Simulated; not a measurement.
# Geometry relaxation, with input and output: Cm₂CCl (part 1 of 3)

System: Cm₂CCl (R-3m, 4 atoms in the cell).
Method: DFT PBE+U, scalar-relativistic, plane waves, PAW, Ueff = 4 eV on Cm f, spin-polarised.

The structure was built on a prototype by a generator; it need not be a known phase. It belongs to a series of runs on one base structure; here: volume 26.028 Å³/atom.

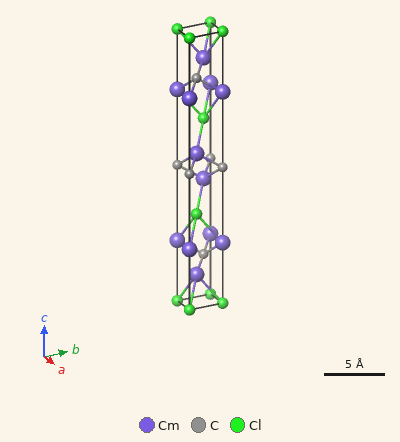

The starting structure (ball-and-stick view of the cell 3 times as large as that of the calculation, set on its symmetry axes, seen slightly off an axis).

**Input file**
```yaml
crystal:
  lattice:
    - [1.9678079607, 1.1361144557, 7.7614151532]
    - [-1.9678079607, 1.1361144557, 7.7614151532]
    - [0.0, -2.2722289117, 7.7614151532]
  atoms:
    - { symbol: Cm, position: [0.2224075804, 0.2224075804, 0.2224075804], spin: 7.49 }
    - { symbol: Cm, position: [0.7775924196, 0.7775924196, 0.7775924196], spin: 7.49 }
    - { symbol: C, position: [0.5, 0.5, 0.5] }
    - { symbol: Cl, position: [0.0, 0.0, 0.0] }
basis:
  ecutwfc: 420
  ecutrho_ratio: 4
kpoints:
  mp_grid: { grid: [6, 6, 6] }
hamiltonian:
  xc: pbe
  hubbard:
    sites:
      - { species: Cm, l: f, u_eff: 4.0, starting_ns: start.occupation_matrices }
    ns_hold: { iters: 6 }
scf:
  occupations: { method: gaussian, width: 0.05 }
  lower_state_search: "off"
output:
  forces: true
  stress: true
  eigenvalues: true
  populations: true
magnetization:
  spin_polarized: true
relax:
  f_tol: 0.04
  max_steps: 40
  cell: { stress_tol: 0.4, fix: [volume] }
```

Hardware: 4 threads of Arm Neoverse N1, 98 GiB of memory available, shared host.

Run as:
```bash
dft run input.yaml --threads 4 --pin off --max-ram 6144MiB --backend cpu --events-out ev --progress --plain --runs-dir out
```

**Output**
```
basis.fft_grid_basis auto: the FFT boxes are laid along the combinations [[1, 0, -1], [0, 1, -1], [0, 0, 1]] of the cell's own vectors, 3.936, 3.936 and 8.087 Å long. The dense box has 27×27×60 points. Along the cell's own vectors, as sized, it would have 60×60×60, 4.94 times as many. Of the 12 symmetry operations that the crystal satisfies within crystal.symmetry.tolerance (time reversal apart; of a slab, those that keep its plane) the dense box along the cell's own vectors carries 12, and the one as laid loses 8 of those. basis.fft_grid_basis: typed keeps the cell's own vectors: state it where this run's energies or levels are differenced outside the engine with another run's, or held beside a run that keeps those vectors.
Cm: projections on atomic orbitals take those of the free atom [Xe 4f14 5d10] 5f7 6s2 6p6 6d1 7s2, of charge +0.00 (hamiltonian.pseudopotentials.projection_atoms); the dataset's partial waves leave at most 1.5e-4 of an orbital's norm unspanned inside its sphere
C: projections on atomic orbitals take those of the free atom [He] 2s2 2p2, of charge +0.00 (hamiltonian.pseudopotentials.projection_atoms); the dataset's partial waves leave at most 3.7e-9 of an orbital's norm unspanned inside its sphere
Cl: projections on atomic orbitals take those of the free atom [Ne] 3s2 3p5, of charge +0.00 (hamiltonian.pseudopotentials.projection_atoms); the dataset's partial waves leave at most 2.1e-7 of an orbital's norm unspanned inside its sphere
hamiltonian.hubbard.sites[].starting_ns: atoms 0, 1 take their starting occupation matrices from start.occupation_matrices, whose run converged (SHA-256 )
Engine: dft, aarch64-unknown-linux-gnu
Pseudopotentials: kind: paw
Pseudopotential: Cm, paw, valence charge 18, recommended cutoff 420 eV (normal), Cm.paw
Pseudopotential: C, paw, valence charge 4, recommended cutoff 420 eV (normal), C.paw
Pseudopotential: Cl, paw, valence charge 7, recommended cutoff 420 eV (normal), Cl.paw
Functional definition: PBE
  parameter kappa = 0.804
  parameter beta = 0.06672455060314922
  exchange = pbe_x(kappa = kappa, mu = beta*pi^2/3)
  correlation = pbe_c(beta = beta)
Crystal: 4 atoms, lattice volume = 104.111 Å³
Basis set: ecut = 420 eV, 2077 PW (Γ), FFT grids on a1−a3, a2−a3, a3, exchange–correlation on 54×54×120 points (8 copies of the dense FFT grid, shifted against one another)
Bands: 38, of which v1, the nominal top of the filled ones, is band 24 counted from 1 (23 counted from 0)
Symmetry: 12 space group operations
Space group: R-3m (ITA 166), of the structure as read, at distance tolerance 4.7e-5 Å
Magnetic group: BNS 166.97 (UNI 1327), of the structure as read, at distance tolerance 4.7e-5 Å
k-points: 32 of 216
Non-local potential: Cm, projectors of the file, l = 0: 3, l = 1: 2, l = 2: 2, l = 3: 3
Non-local potential: C, projectors of the file, l = 0: 2, l = 1: 2, l = 2: 1
Non-local potential: Cl, projectors of the file, l = 0: 2, l = 1: 2, l = 2: 2
PAW form: soft (Blöchl's): semilocal exchange-correlation on the pseudo side does not see the compensation charge
PAW one-centre angular grid: Cm, 590 points (default); XC on 64 Gauss nodes
PAW one-centre angular grid: C, 110 points (default); XC on 64 Gauss nodes
PAW one-centre angular grid: Cl, 110 points (default); XC on 64 Gauss nodes
Initial density: superposition of atomic densities (chi_scale 0.1, normalization cell, long waves kept (reshape's long-wave potential 0.78 eV rms))
Starting moments: Σ|m| = 14.98 μB on 2 of 4 sites
Initial wavefunctions: pseudopotential atomic-orbital guess
Functional: x = pbe(κ = 0.804, μ = 0.2195149727645171), c = pbe(β = 0.06672455060314922)
SCF iter   1: F=—  HF=-33738.799976 eV  |F-HF|=—  |Δ(HF+E_count)|=         —  Δρ=1.50e-1 (↑1.50e-1 ↓1.22e-1)  dr2=3.19e2  dr2_m=4.62e0  M=12.553 μB ∫|m|=12.743 μB  β_m=0.30  ethr=3.10e-3  ⟨swp⟩=5.9  Hψ=9527  notcnv=0
preconditioner: auto → Kerker (q_TF=auto, 2.390 Å⁻¹)  [metal: Δε(μ)=0.007 eV  Ē_g=10.121 eV  σ=0.050 eV  W_gap=0.08  n_scr=28 (ndim 8)  ℏωp=22.1 eV  f_vac=0.001  D(μ)=6.76/eV (n_scr^D=68)]
spin=Collinear: Kerker preconditioning applied to the charge; magnetization (m = ρ↑ − ρ↓) channel mixes plain (no charge-response kernel on spin).
SCF iter   2: F=—  HF=-33724.226487 eV  |F-HF|=—  |Δ(HF+E_count)|=    1.46e1  Δρ=1.22e-1 (↑7.60e-2 ↓1.22e-1)  dr2=1.81e1  dr2_m=8.71e0  M=14.741 μB ∫|m|=15.153 μB  β_m=1.00  ethr=3.10e-3  ⟨swp⟩=3.4  Hψ=5870  notcnv=0  defer=221
SCF iter   3: F=—  HF=-33719.421357 eV  |F-HF|=—  |Δ(HF+E_count)|=    4.81e0  Δρ=2.79e-2 (↑1.72e-2 ↓2.79e-2)  dr2=1.02e1  dr2_m=1.02e-1  M=14.733 μB ∫|m|=15.156 μB  β_m=1.00  ethr=3.10e-3  ⟨swp⟩=2.4  Hψ=5186  notcnv=0  defer=226
SCF iter   4: F=—  HF=-33719.966238 eV  |F-HF|=—  |Δ(HF+E_count)|=   5.45e-1  Δρ=1.58e-2 (↑1.58e-2 ↓1.28e-2)  dr2=4.07e0  dr2_m=1.56e-2  M=14.783 μB ∫|m|=15.182 μB  β_m=0.30  ethr=3.10e-3  ⟨swp⟩=3.0  Hψ=4844  notcnv=0  defer=223
Mixer restart at iter 4: flushing history
spin-set hold released at iteration 4 (site moments contracting): the magnetisation degrees of freedom join the quasi-Newton model from the next iteration; the mixer history was flushed
SCF iter   5: F=—  HF=-33721.215748 eV  |F-HF|=—  |Δ(HF+E_count)|=    1.25e0  Δρ=1.15e-2 (↑1.15e-2 ↓9.85e-3)  dr2=3.33e0  dr2_m=4.43e-3  M=14.821 μB ∫|m|=15.220 μB  β_m=0.64  ethr=3.10e-3  ⟨swp⟩=2.0  Hψ=4075  notcnv=0  defer=216
SCF iter   6: F=—  HF=-33721.926528 eV  |F-HF|=—  |Δ(HF+E_count)|=   7.11e-1  Δρ=5.97e-3 (↑5.90e-3 ↓5.97e-3)  dr2=1.45e0  dr2_m=9.97e-4  M=14.852 μB ∫|m|=15.289 μB  β_m=0.82  ethr=3.10e-3  ⟨swp⟩=2.9  Hψ=4714  notcnv=0  defer=216
SCF iter   7: F=—  HF=-33721.601453 eV  |F-HF|=—  |Δ(HF+E_count)|=   3.25e-1  Δρ=4.18e-3 (↑4.18e-3 ↓3.78e-3)  dr2=4.98e-1  dr2_m=4.73e-4  M=14.871 μB ∫|m|=15.332 μB  β_m=0.82  ethr=3.09e-3  ⟨swp⟩=2.7  Hψ=3715  notcnv=0  defer=207
Mixer restart at iter 7: flushing history
SCF iter   8: F=—  HF=-33721.464459 eV  |F-HF|=—  |Δ(HF+E_count)|=         —  Δρ=1.65e-3 (↑1.62e-3 ↓1.65e-3)  dr2=2.26e-2  dr2_m=5.02e-4  M=14.888 μB ∫|m|=15.374 μB  β_m=0.82  ethr=1.06e-3  ⟨swp⟩=4.0  Hψ=4516  notcnv=0  defer=201
SCF iter   9: F=—  HF=-33721.464750 eV  |F-HF|=—  |Δ(HF+E_count)|=   2.91e-4  Δρ=9.92e-4 (↑9.92e-4 ↓9.30e-4)  dr2=7.65e-3  dr2_m=3.54e-5  M=14.884 μB ∫|m|=15.363 μB  β_m=0.91  ethr=4.81e-5  ⟨swp⟩=2.3  Hψ=4078  notcnv=0  defer=191
SCF iter  10: F=—  HF=-33721.465547 eV  |F-HF|=—  |Δ(HF+E_count)|=   7.97e-4  Δρ=5.83e-4 (↑5.76e-4 ↓5.83e-4)  dr2=3.45e-3  dr2_m=3.47e-5  M=14.879 μB ∫|m|=15.353 μB  β_m=0.95  ethr=1.63e-5  ⟨swp⟩=2.0  Hψ=3725  notcnv=0  defer=191
SCF iter  11: F=—  HF=-33721.465721 eV  |F-HF|=—  |Δ(HF+E_count)|=   1.74e-4  Δρ=1.73e-4 (↑1.73e-4 ↓1.52e-4)  dr2=7.86e-4  dr2_m=3.38e-6  M=14.874 μB ∫|m|=15.341 μB  β_m=0.98  ethr=7.34e-6  ⟨swp⟩=2.0  Hψ=3714  notcnv=0  defer=191
SCF iter  12: F=—  HF=-33721.465624 eV  |F-HF|=—  |Δ(HF+E_count)|=   9.65e-5  Δρ=1.21e-4 (↑1.21e-4 ↓9.51e-5)  dr2=2.18e-4  dr2_m=2.09e-6  M=14.873 μB ∫|m|=15.339 μB  β_m=0.96  ethr=1.67e-6  ⟨swp⟩=2.8  Hψ=3420  notcnv=0  defer=191
SCF iter  13: F=—  HF=-33721.465574 eV  |F-HF|=—  |Δ(HF+E_count)|=   4.99e-5  Δρ=7.30e-5 (↑7.30e-5 ↓4.49e-5)  dr2=3.28e-5  dr2_m=6.59e-7  M=14.873 μB ∫|m|=15.339 μB  β_m=0.97  ethr=4.64e-7  ⟨swp⟩=2.6  Hψ=3369  notcnv=0  defer=191
SCF iter  14: F=—  HF=-33721.465568 eV  |F-HF|=—  |Δ(HF+E_count)|=   6.04e-6  Δρ=2.49e-5 (↑2.49e-5 ↓2.17e-5)  dr2=7.31e-6  dr2_m=8.01e-8  M=14.874 μB ∫|m|=15.340 μB  β_m=0.98  ethr=6.97e-8  ⟨swp⟩=2.1  Hψ=3267  notcnv=0  defer=191
SCF iter  15: F=—  HF=-33721.465568 eV  |F-HF|=—  |Δ(HF+E_count)|=   3.21e-7  Δρ=1.03e-5 (↑1.03e-5 ↓8.89e-6)  dr2=5.79e-7  dr2_m=9.46e-9  M=14.874 μB ∫|m|=15.341 μB  β_m=0.99  ethr=1.56e-8  ⟨swp⟩=2.7  Hψ=3606  notcnv=0  defer=191
SCF iter  16: F=-33721.465568 eV  HF=-33721.465568 eV  |F-HF|=2.93e-8  |Δ(HF+E_count)|=   2.65e-7  Δρ=2.78e-6 (↑2.78e-6 ↓2.30e-6)  dr2=2.89e-8  dr2_m=6.83e-10  M=14.874 μB ∫|m|=15.341 μB  ethr=2.13e-10  ⟨swp⟩=9.6  Hψ=13323  notcnv=0
SCF 1 converged in 16 iterations: F = -33721.465568 eV  dr2 = 2.89e-8
  greatest PAW one-centre occupation: 0.995 electrons in one spin orbital (limit 2), on the Cm atom at site 1 (counted from 0), in its partial waves of l = 0
relax step   1: F+E_penalty+E_count = -33721.46556823 eV  Δ(F+E_penalty+E_count) = +0.000e0 eV  max|allowed force component| = 4.559e-1 eV/Å  Δτ_max = 0.0000 Å  P = -6.831 GPa  Ω = 104.111 Å³  fix = [volume]  reactions: volume -6.831 GPa  (16 SCF iters, dr2 threshold 1.00e-7 eV, accepted)
Basis set: ecut = 420 eV, 2049 PW (Γ), FFT grids on a1−a3, a2−a3, a3, exchange–correlation on 54×54×120 points (8 copies of the dense FFT grid, shifted against one another)
Initial density: handed on by an earlier stage of this run
Starting moments: Σ|m| = 14.98 μB on 2 of 4 sites; this step starts from the density that it was given
Initial wavefunctions: those handed on with the density
iter 1 solved again at ethr=2.26e-3 eV; its pass at ethr=3.10e-3 eV (dr2=1.06e0 eV) is discarded
SCF iter   1: F=—  HF=-33719.095699 eV  |F-HF|=—  |Δ(HF+E_count)|=         —  Δρ=5.91e-2 (↑5.38e-2 ↓5.91e-2)  dr2=1.06e0  dr2_m=2.94e0  M=14.880 μB ∫|m|=15.382 μB  β_m=0.30  ethr=2.26e-3  ⟨swp⟩=1.0  Hψ=12805  notcnv=0
preconditioner: auto → Resta (q_TF=auto, 2.390 Å⁻¹)  ε∞=4.6  [insulator: Δε(μ)=0.055 eV  Ē_g=12.519 eV  σ=0.050 eV  W_gap=0.56  n_scr=30 (ndim 8)  ℏωp=23.9 eV  f_vac=0.005  D(μ)=0.85/eV (n_scr^D=2)  ε∞_Penn≈4.6]
spin=Collinear: Resta preconditioning applied to the charge; magnetization (m = ρ↑ − ρ↓) channel mixes plain (no charge-response kernel on spin).
SCF iter   2: F=—  HF=-33720.119244 eV  |F-HF|=—  |Δ(HF+E_count)|=    1.02e0  Δρ=4.29e-2 (↑3.83e-2 ↓4.29e-2)  dr2=2.10e-1  dr2_m=1.55e0  M=14.883 μB ∫|m|=15.373 μB  β_m=0.62  ethr=2.26e-3  ⟨swp⟩=2.1  Hψ=4869  notcnv=0
SCF iter   3: F=—  HF=-33721.187634 eV  |F-HF|=—  |Δ(HF+E_count)|=    1.07e0  Δρ=7.14e-3 (↑6.65e-3 ↓7.14e-3)  dr2=1.24e-1  dr2_m=3.15e-2  M=14.882 μB ∫|m|=15.356 μB  β_m=0.59  ethr=4.47e-4  ⟨swp⟩=2.6  Hψ=5296  notcnv=0  defer=191
SCF iter   4: F=—  HF=-33721.184906 eV  |F-HF|=—  |Δ(HF+E_count)|=   2.73e-3  Δρ=6.69e-4 (↑6.69e-4 ↓3.83e-4)  dr2=1.22e-3  dr2_m=1.18e-4  M=14.880 μB ∫|m|=15.346 μB  β_m=0.64  ethr=2.64e-4  ⟨swp⟩=2.1  Hψ=3910  notcnv=0  defer=191
SCF iter   5: F=—  HF=-33721.184737 eV  |F-HF|=—  |Δ(HF+E_count)|=   1.69e-4  Δρ=2.68e-4 (↑2.68e-4 ↓2.21e-4)  dr2=3.64e-4  dr2_m=1.74e-5  M=14.879 μB ∫|m|=15.343 μB  β_m=0.71  ethr=2.59e-6  ⟨swp⟩=2.0  Hψ=4788  notcnv=0  defer=185
SCF iter   6: F=—  HF=-33721.184786 eV  |F-HF|=—  |Δ(HF+E_count)|=   4.94e-5  Δρ=9.25e-5 (↑9.10e-5 ↓9.25e-5)  dr2=6.91e-5  dr2_m=1.94e-6  M=14.878 μB ∫|m|=15.339 μB  β_m=0.85  ethr=7.75e-7  ⟨swp⟩=2.6  Hψ=3529  notcnv=0  defer=185
SCF iter   7: F=—  HF=-33721.184807 eV  |F-HF|=—  |Δ(HF+E_count)|=   2.10e-5  Δρ=2.72e-5 (↑2.72e-5 ↓2.60e-5)  dr2=4.77e-6  dr2_m=1.87e-7  M=14.877 μB ∫|m|=15.337 μB  β_m=0.85  ethr=1.47e-7  ⟨swp⟩=2.0  Hψ=3213  notcnv=0  defer=185
Mixer restart at iter 7: flushing history
SCF iter   8: F=—  HF=-33721.184859 eV  |F-HF|=—  |Δ(HF+E_count)|=         —  Δρ=1.85e-5 (↑1.85e-5 ↓1.81e-5)  dr2=1.96e-6  dr2_m=1.06e-7  M=14.877 μB ∫|m|=15.337 μB  β_m=0.85  ethr=1.02e-8  ⟨swp⟩=1.8  Hψ=2475  notcnv=0  defer=185
SCF iter   9: F=—  HF=-33721.184884 eV  |F-HF|=—  |Δ(HF+E_count)|=   2.50e-5  Δρ=1.07e-5 (↑8.03e-6 ↓1.07e-5)  dr2=5.73e-7  dr2_m=2.64e-8  M=14.877 μB ∫|m|=15.336 μB  β_m=0.93  ethr=4.16e-9  ⟨swp⟩=2.1  Hψ=3053  notcnv=0  defer=185
SCF iter  10: F=-33721.184885 eV  HF=-33721.184885 eV  |F-HF|=3.54e-8  |Δ(HF+E_count)|=   9.87e-7  Δρ=4.76e-6 (↑4.76e-6 ↓3.61e-6)  dr2=1.22e-7  dr2_m=5.06e-9  M=14.877 μB ∫|m|=15.336 μB  ethr=8.51e-10  ⟨swp⟩=8.9  Hψ=9040  notcnv=0
SCF 2 converged in 10 iterations: F = -33721.184885 eV  dr2 = 1.22e-7
  greatest PAW one-centre occupation: 0.994 electrons in one spin orbital (limit 2), on the Cm atom at site 1 (counted from 0), in its partial waves of l = 0
relax step   2: F+E_penalty+E_count = -33721.18488465 eV  Δ(F+E_penalty+E_count) = +2.807e-1 eV  max|allowed force component| = 1.620e0 eV/Å  Δτ_max = 0.1853 Å  P = -10.375 GPa  Ω = 104.111 Å³  energy of the carried Pulay correction = +4.691e-17 eV  fix = [volume]  (10 SCF iters, dr2 threshold 4.00e-7 eV, rejected (line search))
iter 1 solved again at ethr=1.04e-3 eV; its pass at ethr=3.10e-3 eV (dr2=4.90e-1 eV) is discarded
SCF iter   1: F=—  HF=-33720.221934 eV  |F-HF|=—  |Δ(HF+E_count)|=         —  Δρ=4.68e-2 (↑4.27e-2 ↓4.68e-2)  dr2=4.93e-1  dr2_m=1.86e0  M=14.856 μB ∫|m|=15.303 μB  β_m=0.30  ethr=1.04e-3  ⟨swp⟩=1.1  Hψ=12833  notcnv=0
preconditioner: auto → Kerker (q_TF=auto, 2.390 Å⁻¹)  [metal: Δε(μ)=0.046 eV  Ē_g=12.631 eV  σ=0.050 eV  W_gap=0.42  n_scr=28 (ndim 8)  ℏωp=23.9 eV  f_vac=0.027  D(μ)=0.57/eV (n_scr^D=2)]
spin=Collinear: Kerker preconditioning applied to the charge; magnetization (m = ρ↑ − ρ↓) channel mixes plain (no charge-response kernel on spin).
SCF iter   2: F=—  HF=-33720.852620 eV  |F-HF|=—  |Δ(HF+E_count)|=   6.31e-1  Δρ=3.39e-2 (↑3.08e-2 ↓3.39e-2)  dr2=2.43e-1  dr2_m=9.77e-1  M=14.856 μB ∫|m|=15.306 μB  β_m=0.65  ethr=1.04e-3  ⟨swp⟩=2.0  Hψ=4835  notcnv=0
SCF iter   3: F=—  HF=-33721.483824 eV  |F-HF|=—  |Δ(HF+E_count)|=   6.31e-1  Δρ=1.43e-3 (↑1.43e-3 ↓1.42e-3)  dr2=2.04e-2  dr2_m=7.44e-4  M=14.859 μB ∫|m|=15.320 μB  β_m=0.67  ethr=5.16e-4  ⟨swp⟩=2.6  Hψ=5029  notcnv=0  defer=6
SCF iter   4: F=—  HF=-33721.481849 eV  |F-HF|=—  |Δ(HF+E_count)|=   1.98e-3  Δρ=7.70e-4 (↑7.70e-4 ↓6.68e-4)  dr2=7.85e-3  dr2_m=1.23e-4  M=14.860 μB ∫|m|=15.325 μB  β_m=0.83  ethr=4.35e-5  ⟨swp⟩=1.6  Hψ=3493  notcnv=0  defer=39
SCF iter   5: F=—  HF=-33721.480857 eV  |F-HF|=—  |Δ(HF+E_count)|=   9.92e-4  Δρ=3.87e-4 (↑3.87e-4 ↓2.88e-4)  dr2=2.14e-3  dr2_m=2.46e-5  M=14.860 μB ∫|m|=15.329 μB  β_m=0.83  ethr=1.67e-5  ⟨swp⟩=1.7  Hψ=2499  notcnv=0  defer=39
SCF iter   6: F=—  HF=-33721.480445 eV  |F-HF|=—  |Δ(HF+E_count)|=   4.11e-4  Δρ=1.60e-4 (↑1.60e-4 ↓1.35e-4)  dr2=4.45e-4  dr2_m=4.14e-6  M=14.861 μB ∫|m|=15.331 μB  β_m=0.92  ethr=4.56e-6  ⟨swp⟩=2.5  Hψ=3415  notcnv=0  defer=39
SCF iter   7: F=—  HF=-33721.480380 eV  |F-HF|=—  |Δ(HF+E_count)|=   6.59e-5  Δρ=7.63e-5 (↑7.29e-5 ↓7.63e-5)  dr2=1.04e-4  dr2_m=4.83e-7  M=14.861 μB ∫|m|=15.332 μB  β_m=0.92  ethr=9.47e-7  ⟨swp⟩=2.4  Hψ=3062  notcnv=0  defer=39
Mixer restart at iter 7: flushing history
SCF iter   8: F=—  HF=-33721.480403 eV  |F-HF|=—  |Δ(HF+E_count)|=         —  Δρ=4.01e-5 (↑3.83e-5 ↓4.01e-5)  dr2=3.05e-5  dr2_m=7.08e-8  M=14.861 μB ∫|m|=15.331 μB  β_m=0.92  ethr=2.22e-7  ⟨swp⟩=2.1  Hψ=2668  notcnv=0  defer=39
SCF iter   9: F=—  HF=-33721.480402 eV  |F-HF|=—  |Δ(HF+E_count)|=   5.05e-7  Δρ=2.72e-5 (↑2.59e-5 ↓2.72e-5)  dr2=1.69e-5  dr2_m=1.09e-8  M=14.861 μB ∫|m|=15.331 μB  β_m=0.96  ethr=6.50e-8  ⟨swp⟩=1.0  Hψ=2245  notcnv=0  defer=39
SCF iter  10: F=—  HF=-33721.480401 eV  |F-HF|=—  |Δ(HF+E_count)|=   1.56e-6  Δρ=1.52e-5 (↑1.52e-5 ↓1.34e-5)  dr2=5.83e-6  dr2_m=1.29e-8  M=14.861 μB ∫|m|=15.331 μB  β_m=0.98  ethr=3.59e-8  ⟨swp⟩=2.3  Hψ=2696  notcnv=0  defer=39
SCF iter  11: F=—  HF=-33721.480402 eV  |F-HF|=—  |Δ(HF+E_count)|=   7.79e-7  Δρ=1.06e-5 (↑1.06e-5 ↓8.56e-6)  dr2=8.85e-7  dr2_m=1.17e-8  M=14.861 μB ∫|m|=15.331 μB  β_m=0.90  ethr=1.24e-8  ⟨swp⟩=2.1  Hψ=2990  notcnv=0  defer=39
SCF iter  12: F=—  HF=-33721.480401 eV  |F-HF|=—  |Δ(HF+E_count)|=   9.92e-7  Δρ=3.66e-6 (↑3.02e-6 ↓3.66e-6)  dr2=2.22e-7  dr2_m=6.07e-10  M=14.861 μB ∫|m|=15.331 μB  β_m=0.95  ethr=1.88e-9  ⟨swp⟩=2.0  Hψ=3184  notcnv=0  defer=44
SCF iter  13: F=—  HF=-33721.480401 eV  |F-HF|=—  |Δ(HF+E_count)|=   2.01e-8  Δρ=1.03e-6 (↑1.03e-6 ↓7.71e-7)  dr2=5.66e-9  dr2_m=2.21e-10  M=14.861 μB ∫|m|=15.331 μB  β_m=0.94  ethr=4.73e-10  ⟨swp⟩=2.2  Hψ=3143  notcnv=0  defer=44
SCF iter  14: F=-33721.480401 eV  HF=-33721.480401 eV  |F-HF|=7.71e-10  |Δ(HF+E_count)|=  5.60e-10  Δρ=6.32e-7 (↑6.32e-7 ↓4.26e-7)  dr2=1.65e-9  dr2_m=1.76e-11  M=14.861 μB ∫|m|=15.331 μB  ethr=5.45e-12  ⟨swp⟩=8.5  Hψ=8629  notcnv=0
SCF 3 converged in 14 iterations: F = -33721.480401 eV  dr2 = 1.65e-9
relax step   3: F+E_penalty+E_count = -33721.48040065 eV  Δ(F+E_penalty+E_count) = -1.483e-2 eV  max|allowed force component| = 9.217e-2 eV/Å  Δτ_max = 0.0403 Å  P = -7.903 GPa  Ω = 104.111 Å³  energy of the carried Pulay correction = +4.691e-17 eV  fix = [volume]  reactions: volume -7.903 GPa  (14 SCF iters, accepted)
Basis set: ecut = 420 eV, 2065 PW (Γ), FFT grids on a1−a3, a2−a3, a3, exchange–correlation on 54×54×120 points (8 copies of the dense FFT grid, shifted against one another)
iter 1 solved again at ethr=2.31e-6 eV; its pass at ethr=3.10e-3 eV (dr2=1.08e-3 eV) is discarded
```

The PBE+U fixed-volume relaxation behind this (4 atoms in its input) needed 52 s (wall time) on 4 threads of Arm Neoverse N1. The machine was shared with other jobs. The program was a development build.
